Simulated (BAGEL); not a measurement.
# HF/6-31G(d) (density fitting with qzvpp-jkfit, spherical functions) run of C4H4O (SMILES C#COC=C)

What is the energy change on altering one bond length of C4H4O at HF/6-31G* (density fitting with qzvpp-jkfit, spherical functions)? 

Program for the calculation: BAGEL 1.2.2.

1 further run of the same task is left out (set aside as unsound or not needed). Runs told in other sessions of the task aren't counted.

### 1 The structure to begin with

C4H4O: 9 atoms, total charge 0, spin state singlet. SMILES: `C#COC=C`. Geometry: relaxed at PBE0-D4/def2-TZVP. This is one conformer, not always the lowest.

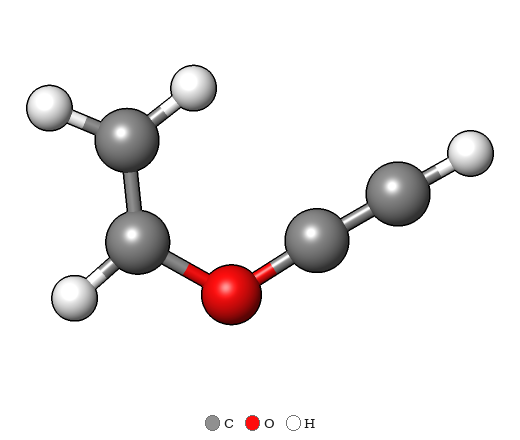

The structure, seen from a chosen angle (carbon grey, oxygen red, hydrogen white).

### 2 The energy at HF/6-31G(d) (density fitting with qzvpp-jkfit, spherical functions)

File input.json:

```json
{ "bagel" : [

{
  "title" : "molecule",
  "basis" : "6-31gs.json",
  "df_basis" : "qzvpp-jkfit",
  "angstrom" : "true",
  "geometry" : [
    { "atom" : "C", "xyz" : [       0.660200,       1.980200,       0.871800 ] },
    { "atom" : "C", "xyz" : [       0.897000,       0.967400,       0.277900 ] },
    { "atom" : "O", "xyz" : [       1.206000,      -0.111200,      -0.369100 ] },
    { "atom" : "C", "xyz" : [       0.210700,      -1.043500,      -0.602500 ] },
    { "atom" : "C", "xyz" : [      -1.047000,      -0.935700,      -0.221200 ] },
    { "atom" : "H", "xyz" : [       0.461600,       2.882200,       1.397400 ] },
    { "atom" : "H", "xyz" : [       0.630300,      -1.876400,      -1.148800 ] },
    { "atom" : "H", "xyz" : [      -1.736800,      -1.731900,      -0.461900 ] },
    { "atom" : "H", "xyz" : [      -1.407900,      -0.073700,       0.325400 ] }
  ]
},

{ "title" : "hf" },

{ "title" : "print", "file" : "orbitals.molden", "orbitals" : "true" }

]}
```

The basis set 6-31G* is read from a file made from the Basis Set Exchange's data (not shown).

The run is started by

```console
$ BAGEL_NUM_THREADS=1 BAGEL input.json > input.out
```

The program printed:

```text
* using 1 threads per process

  ===============================================================
  ===============================================================

  *** Geometry ***

  { "atom" : "C", "xyz" : [      1.247597,      3.742036,      1.647463 ] },
  { "atom" : "C", "xyz" : [      1.695084,      1.828121,      0.525155 ] },
  { "atom" : "O", "xyz" : [      2.279010,     -0.210138,     -0.697498 ] },
  { "atom" : "C", "xyz" : [      0.398165,     -1.971929,     -1.138560 ] },
  { "atom" : "C", "xyz" : [     -1.978543,     -1.768217,     -0.418007 ] },
  { "atom" : "H", "xyz" : [      0.872298,      5.446569,      2.640703 ] },
  { "atom" : "H", "xyz" : [      1.191094,     -3.545882,     -2.170917 ] },
  { "atom" : "H", "xyz" : [     -3.282076,     -3.272817,     -0.872864 ] },
  { "atom" : "H", "xyz" : [     -2.660545,     -0.139273,      0.614917 ] },

  Number of auxiliary basis functions:      449

  Since a DF basis is specified, we compute 2- and 3-index integrals:
    o Being stored without compression. Storage requirement is 0.022 GB

  Number of basis functions:       78
  Number of electrons      :       36

    * METHOD: MOLECULE                             0.17

  *** RHF ***

  === Nuclear Repulsion ===
   147.0908307158

      * DIIS with orbital gradients will be used.

  === RHF iteration (6-31gs.json) ===
      0       -228.41024425          0.01561745           0.04
      1       -228.51787936          0.00615348           0.04
      2       -228.53128139          0.00189750           0.04
      3       -228.53308591          0.00049433           0.04
      4       -228.53318662          0.00011750           0.04
      5       -228.53319795          0.00006611           0.04
      6       -228.53320085          0.00002742           0.04
      7       -228.53320189          0.00001246           0.04
      8       -228.53320212          0.00000636           0.04
      9       -228.53320216          0.00000298           0.04
     10       -228.53320218          0.00000144           0.04
     11       -228.53320218          0.00000067           0.04
     12       -228.53320218          0.00000032           0.04
     13       -228.53320218          0.00000015           0.04
     14       -228.53320218          0.00000007           0.04
     15       -228.53320218          0.00000003           0.04
     16       -228.53320218          0.00000001           0.04
     17       -228.53320218          0.00000001           0.04
    * SCF iteration converged.

    * Permanent dipole moment:
           (    0.476495,     0.297944,     0.033709) a.u.

    * METHOD: HF                                   0.83

    * METHOD: PRINT                                0.01

  ===============================================================
```

Run time: 1.1 s. Hardware: 1 thread of Arm Neoverse V2, shared host; peak memory 0.1 GiB.

### 3 The distorted shape

File calc.json:

```json
{ "bagel" : [

{
  "title" : "molecule",
  "basis" : "6-31gs.json",
  "df_basis" : "qzvpp-jkfit",
  "angstrom" : true,
  "geometry" : [
    { "atom" : "C", "xyz" : [    0.763677,    2.099638,    0.907907 ] },
    { "atom" : "C", "xyz" : [    1.000477,    1.086838,    0.314007 ] },
    { "atom" : "O", "xyz" : [    1.309477,    0.008238,   -0.332993 ] },
    { "atom" : "C", "xyz" : [    0.314177,   -0.924062,   -0.566393 ] },
    { "atom" : "C", "xyz" : [   -0.943523,   -0.816262,   -0.185093 ] },
    { "atom" : "H", "xyz" : [    0.565077,    3.001638,    1.433507 ] },
    { "atom" : "H", "xyz" : [    0.733777,   -1.756962,   -1.112693 ] },
    { "atom" : "H", "xyz" : [   -1.736800,   -1.731900,   -0.461900 ] },
    { "atom" : "H", "xyz" : [   -1.304423,    0.045738,    0.361507 ] }
  ]
},
{ "title" : "hf" },
{ "title" : "print", "file" : "orbitals.molden", "orbitals" : true }

]}
```

The basis set 6-31G* is read from a file made from the Basis Set Exchange's data (not shown).

The run is started by

```console
$ BAGEL_NUM_THREADS=1 BAGEL calc.json > calc.out
```

The program printed:

```text
* using 1 threads per process

  ===============================================================
  ===============================================================

  *** Geometry ***

  { "atom" : "C", "xyz" : [      1.443140,      3.967741,      1.715696 ] },
  { "atom" : "C", "xyz" : [      1.890628,      2.053826,      0.593387 ] },
  { "atom" : "O", "xyz" : [      2.474553,      0.015568,     -0.629266 ] },
  { "atom" : "C", "xyz" : [      0.593708,     -1.746224,     -1.070328 ] },
  { "atom" : "C", "xyz" : [     -1.783000,     -1.542512,     -0.349775 ] },
  { "atom" : "H", "xyz" : [      1.067841,      5.672274,      2.708936 ] },
  { "atom" : "H", "xyz" : [      1.386638,     -3.320177,     -2.102685 ] },
  { "atom" : "H", "xyz" : [     -3.282076,     -3.272817,     -0.872864 ] },
  { "atom" : "H", "xyz" : [     -2.465002,      0.086432,      0.683149 ] },

  Number of auxiliary basis functions:      449

  Since a DF basis is specified, we compute 2- and 3-index integrals:
    o Being stored without compression. Storage requirement is 0.022 GB

  Number of basis functions:       78
  Number of electrons      :       36

    * METHOD: MOLECULE                             0.17

  *** RHF ***

  === Nuclear Repulsion ===
   146.4726251674

      * DIIS with orbital gradients will be used.

  === RHF iteration (6-31gs.json) ===
      0       -228.39556064          0.01551018           0.04
      1       -228.50254191          0.00605786           0.04
      2       -228.51565151          0.00191612           0.04
      3       -228.51744452          0.00046493           0.04
      4       -228.51753568          0.00010209           0.04
      5       -228.51754435          0.00004531           0.04
      6       -228.51754609          0.00002353           0.04
      7       -228.51754671          0.00001028           0.04
      8       -228.51754689          0.00000586           0.04
      9       -228.51754693          0.00000253           0.04
     10       -228.51754694          0.00000108           0.04
     11       -228.51754695          0.00000046           0.04
     12       -228.51754695          0.00000018           0.04
     13       -228.51754695          0.00000010           0.04
     14       -228.51754695          0.00000004           0.04
     15       -228.51754695          0.00000002           0.04
     16       -228.51754695          0.00000001           0.04
    * SCF iteration converged.

    * Permanent dipole moment:
           (    0.455049,     0.273250,     0.026256) a.u.

    * METHOD: HF                                   0.76

    * METHOD: PRINT                                0.01

  ===============================================================
```

It took 1.1 s on 1 thread of Arm Neoverse V2, shared host; peak memory 0.1 GiB.

### 4 What came out

At HF/6-31G* (density fitting with qzvpp-jkfit, spherical functions):

| quantity | value |
| --- | --- |
| first shape: total energy | -228.53320 Eh |
| first shape: dipole moment | 1.43 D |
| first shape: HOMO energy | -9.57 eV |
| first shape: LUMO energy | 4.71 eV |
| first shape: HOMO–LUMO gap | 14.28 eV |
| distorted shape: total energy | -228.51755 Eh |
| distorted shape: dipole moment | 1.35 D |
| distorted shape: HOMO energy | -9.60 eV |
| distorted shape: LUMO energy | 4.70 eV |
| distorted shape: HOMO–LUMO gap | 14.31 eV |
| energy change with the C5–H8 bond stretched from 1.081 to 1.243 Å | 0.426 eV |

With the C5–H8 bond stretched from 1.081 to 1.243 Å the energy rises by 0.43 eV (41.1 kJ/mol). The first shape isn't relaxed at this level, so the change isn't measured from a minimum.
